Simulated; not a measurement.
C₂H₇FN₂Zn (SMILES CN[C](N)(F)[ZnH])

Input

```
crystal:
  periodic: [false, false, false]
  atoms:
    - { symbol: C, position_ang: [-0.9919, -1.2394, 0.5595] }
    - { symbol: "N", position_ang: [-0.8464, -0.0023, -0.2779] }
    - { symbol: C, position_ang: [0.2695, 0.8144, 0.1521] }
    - { symbol: "N", position_ang: [1.6536, 0.116, 0.0557] }
    - { symbol: F, position_ang: [0.1127, 1.2804, 1.4354] }
    - { symbol: Zn, position_ang: [0.0679, 2.2795, -1.2885] }
    - { symbol: H, position_ang: [-1.0488, -0.93, 1.6307] }
    - { symbol: H, position_ang: [-0.2004, -1.9249, 0.3575] }
    - { symbol: H, position_ang: [-2.0071, -1.6445, 0.3221] }
    - { symbol: H, position_ang: [-0.6799, -0.2964, -1.2435] }
    - { symbol: H, position_ang: [1.6263, -0.6215, 0.8288] }
    - { symbol: H, position_ang: [1.6508, -0.3646, -0.852] }
    - { symbol: H, position_ang: [0.4141, 2.4985, -1.6651] }
basis:
  gaussian: { orbitals: def2-SVP }
hamiltonian:
  xc: pbe
  dispersion: d4
relax:
  f_tol: 0.015
  max_steps: 40
output:
  orbitals: {}
```

Run with:

```sh
dft run input.yaml --threads 2 --pin off --max-ram 3072MiB --backend cpu --events-out ev --progress --plain --runs-dir out
```

The fields are those of the relaxed geometry.

Method: RKS PBE-D4/def2-SVP.

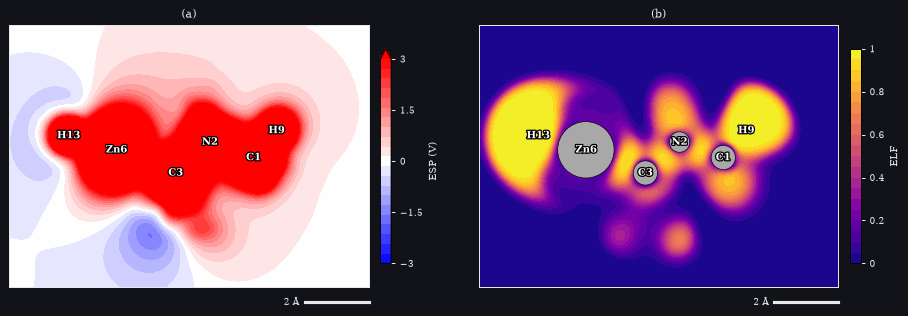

Figure 1. (a) electrostatic potential; (b) electron localisation function on the plane of atoms N2, C3 and Zn6. Grey discs cover the atomic cores in the ELF map.

**What does the map show?**

- The section cuts through C, N, Zn and H sites.
- C–N (1.43 Å): the ELF peaks at about 0.95 between the atoms: localised, covalent bonding.
- C–Zn (1.99 Å): the ELF peaks at about 0.95 in the valence shell of C, 0.7 Å from its nucleus, and is about 0.50 at the midpoint.
- C–H (1.11 Å): the ELF climbs to about 1 towards the hydrogen, as it does in any bond to H: an ordinary covalent bond to hydrogen.
- Zn–H (1.55 Å): the ELF climbs to about 1 towards the hydrogen.
- In this plane, outside the dense part of the molecule, the potential is most negative (−1.6 V) near N4, which lies off the plane.

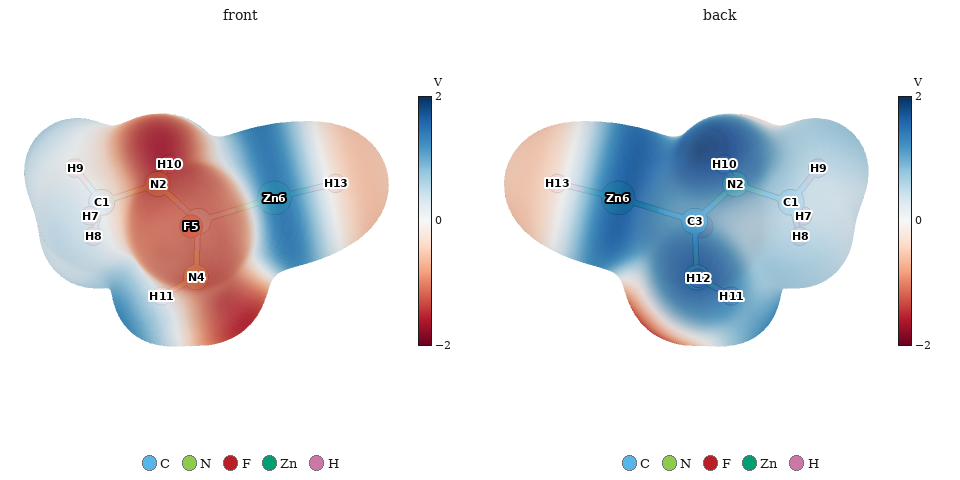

Figure 2. The electrostatic potential painted on the density surface at 0.002 e/bohr³, seen from the front and from behind; the colour scale runs from red (negative) to blue (positive).

**Describe the electrostatic potential map.**

The most negative region (about −1.5 V, or −35 kcal/mol for a unit charge) lies over N2 and N4, the most positive (about +1.7 V, or +39 kcal/mol for a unit charge) over H10.

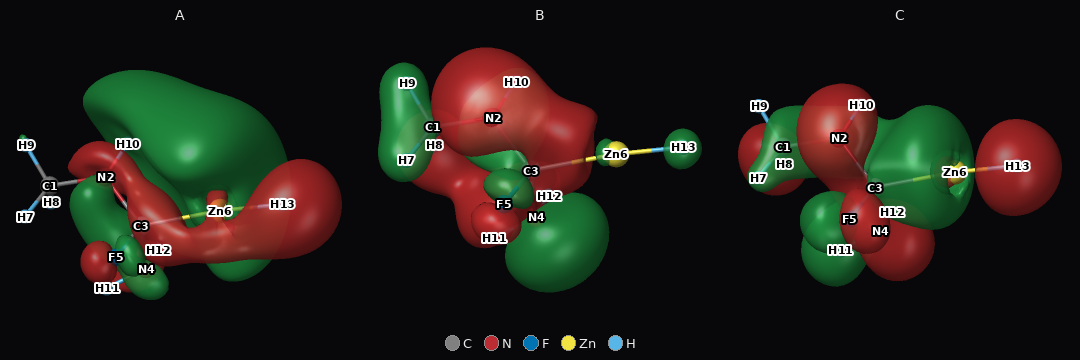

Figure 3. Three frontier orbitals at ±0.06 Å⁻³ᐟ² (green and red are the two phases), in no order.

**Order the three orbitals by energy and name them.**

C is the HOMO−1 (−5.29 eV). Its weight (Hirshfeld) is mainly on N2 (about 20 %), C3 (about 20 %), Zn6 (about 15 %), N4 (about 15 %), F5 (about 10 %) and H13 (about 5 %). B is the HOMO (−4.89 eV). It lies mainly on N2 (about 40 %), N4 (about 30 %) and C3 (about 5 %); largely a combination of lone pairs on N2 and N4. A is the LUMO (−0.42 eV). By Hirshfeld shares it lies mainly on Zn6 (about 50 %), C3 (about 10 %), H10 (about 10 %) and H13 (about 10 %).

**What is the HOMO–LUMO gap?**

4.47 eV between the orbital energies.

Cost: the PBE-D4/def2-SVP relaxation behind this (13 atoms in its input) took 81 s of wall time on 2 threads of Arm Neoverse V1, with a peak memory of 0.19 GiB. The host was shared, and the program was a development build.
